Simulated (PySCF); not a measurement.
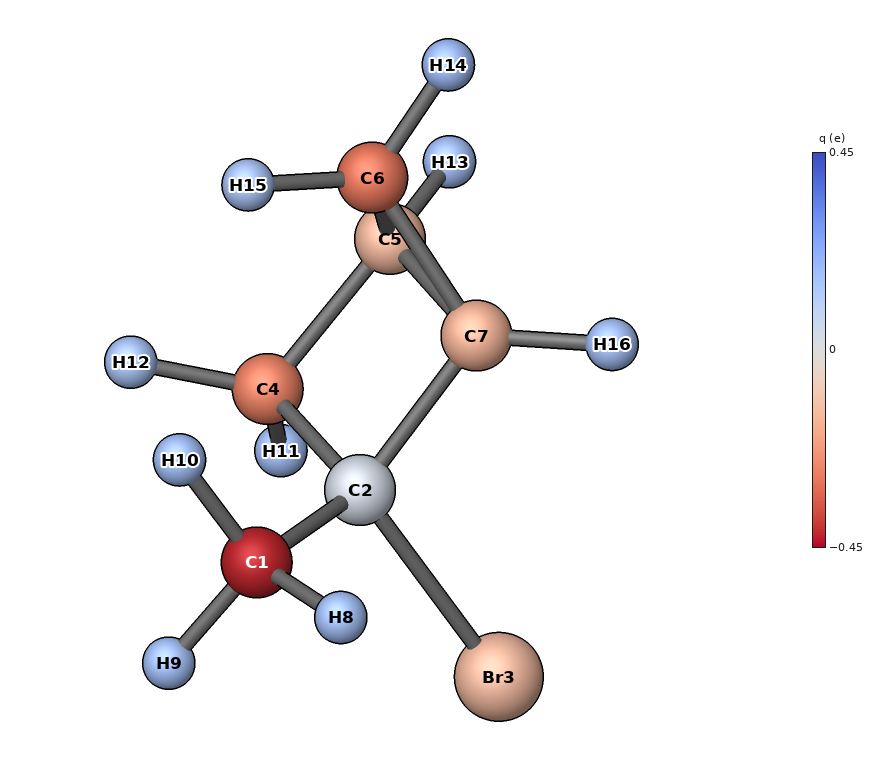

Atoms are coloured by their IAO charges. Computed geometry: PBE0-D3(BJ)/def2-SVP optimisation. No frequency run is at hand to confirm it as a minimum. Properties computed with PBE0/pcSseg-1 in acetone (IEF-PCM) (PySCF 2.14.0).

List the IAO charges.

| atom | value (e) |
| --- | --- |
| C1 | −0.42 |
| C2 | 0.03 |
| Br3 | −0.13 |
| C4 | −0.26 |
| C5 | −0.14 |
| C6 | −0.29 |
| C7 | −0.15 |
| H8 | 0.15 |
| H9 | 0.15 |
| H10 | 0.15 |
| H11 | 0.16 |
| H12 | 0.14 |
| H13 | 0.15 |
| H14 | 0.16 |
| H15 | 0.14 |
| H16 | 0.15 |

Timing: the PBE0/pcSseg-1 NMR shielding run behind this (16 atoms in its input) took 53 s (wall time) on one thread (processor not recorded).
